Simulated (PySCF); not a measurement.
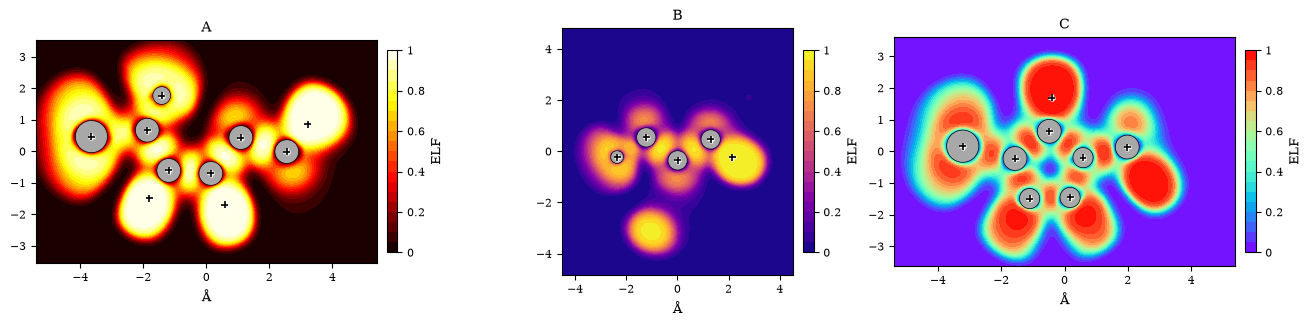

The electron localisation function of 3 systems, each on a plane through atoms (crosses mark nuclei in the plane; grey discs cover the cores).

All numbers below come from PySCF 2.14.0, PBE0/def2-SVPD, SCF density, gas phase.

System 1: C4H12FPSi, the plane of atoms C2, C3 and C4. Geometry: GFN2-xTB.

```yaml
atoms:
  - { symbol: C, position_ang: [-1.1412, -1.6203, -0.3931] }
  - { symbol: C, position_ang: [-1.2458, -0.2644, -1.0796] }
  - { symbol: C, position_ang: [-0.3515, 0.8176, -0.4722] }
  - { symbol: C, position_ang: [-0.7908, 1.1730, 0.9382] }
  - { symbol: F, position_ang: [-0.0216, 2.2115, 1.4163] }
  - { symbol: Si, position_ang: [1.5218, 0.3917, -0.4886] }
  - { symbol: P, position_ang: [2.0019, -0.7674, 1.3675] }
  - { symbol: H, position_ang: [-1.4837, -1.5678, 0.6372] }
  - { symbol: H, position_ang: [-0.1120, -1.9747, -0.3957] }
  - { symbol: H, position_ang: [-1.7551, -2.3506, -0.9164] }
  - { symbol: H, position_ang: [-2.2871, 0.0722, -1.0492] }
  - { symbol: H, position_ang: [-0.9705, -0.3778, -2.1305] }
  - { symbol: H, position_ang: [-0.4813, 1.7208, -1.0773] }
  - { symbol: H, position_ang: [-1.8333, 1.5096, 0.9794] }
  - { symbol: H, position_ang: [-0.6431, 0.3396, 1.6344] }
  - { symbol: H, position_ang: [1.8054, -0.4614, -1.6494] }
  - { symbol: H, position_ang: [2.2804, 1.6399, -0.6289] }
  - { symbol: H, position_ang: [2.1364, 0.3407, 2.1834] }
  - { symbol: H, position_ang: [3.3615, -0.8229, 1.1171] }
```

System 2: C5H7ClO, the plane of atoms C5, C4 and H14. Geometry: GFN2-xTB.

```yaml
atoms:
  - { symbol: C, position_ang: [-2.1847, -0.1567, -0.1854] }
  - { symbol: C, position_ang: [-0.6817, -0.3255, -0.3660] }
  - { symbol: C, position_ang: [0.1088, 0.5416, 0.5441] }
  - { symbol: C, position_ang: [1.4470, 0.5842, 0.6202] }
  - { symbol: C, position_ang: [2.2931, -0.2457, -0.2099] }
  - { symbol: O, position_ang: [1.9865, -1.0393, -1.0440] }
  - { symbol: Cl, position_ang: [4.0204, 0.0265, 0.1371] }
  - { symbol: H, position_ang: [-2.7218, -0.8024, -0.8752] }
  - { symbol: H, position_ang: [-2.4818, -0.4177, 0.8280] }
  - { symbol: H, position_ang: [-2.4822, 0.8718, -0.3783] }
  - { symbol: H, position_ang: [-0.3961, -0.1054, -1.3991] }
  - { symbol: H, position_ang: [-0.3929, -1.3681, -0.2029] }
  - { symbol: H, position_ang: [-0.4601, 1.1912, 1.1976] }
  - { symbol: H, position_ang: [1.9448, 1.2450, 1.3117] }
```

System 3: C4H6ClN3 (SMILES CCn1cc(Cl)nn1), the plane of atoms C4, C5 and Cl6. Geometry: GFN2-xTB.

```xyz
14

C    -1.9048    0.4191    0.3547
C    -1.0582   -0.6284   -0.3623
N     0.3393   -0.4528   -0.0721
C     1.1884    0.4789   -0.5566
C     2.3763    0.2048    0.0956
Cl    3.8679    1.0021   -0.0550
N     2.1801   -0.8436    0.9151
N     0.9635   -1.2225    0.8051
H    -1.7365    0.3640    1.4273
H    -1.6525    1.4204    0.0135
H    -2.9572    0.2382    0.1560
H    -1.2055   -0.5668   -1.4440
H    -1.3233   -1.6295   -0.0167
H     0.9219    1.2155   -1.2827
```

Question: Match each panel to its system.

Answer: Panel A is system 2, C5H7ClO: the plane holds C, O, Cl and H. C–O (1.19 Å): the ELF peaks at about 0.85 between the atoms; a short, multiple covalent bond. Panel B is system 1, C4H12FPSi: the plane holds C, F and H. C–F (1.38 Å): the ELF peaks at about 0.85 between the atoms (a polar covalent bond). Panel C is system 3, C4H6ClN3: the plane holds C, N, Cl and H. N–N (1.28 Å): the ELF peaks at about 0.90 between the atoms; a covalent bond.

Cost: 3 timed runs behind this (TDDFT PBE0/def2-SVPD; inputs of 14 to 19 atoms) needed 63 s to 1.8 min of wall time each, on one thread of Arm Neoverse N1. The hosts were shared, so the times are rough.
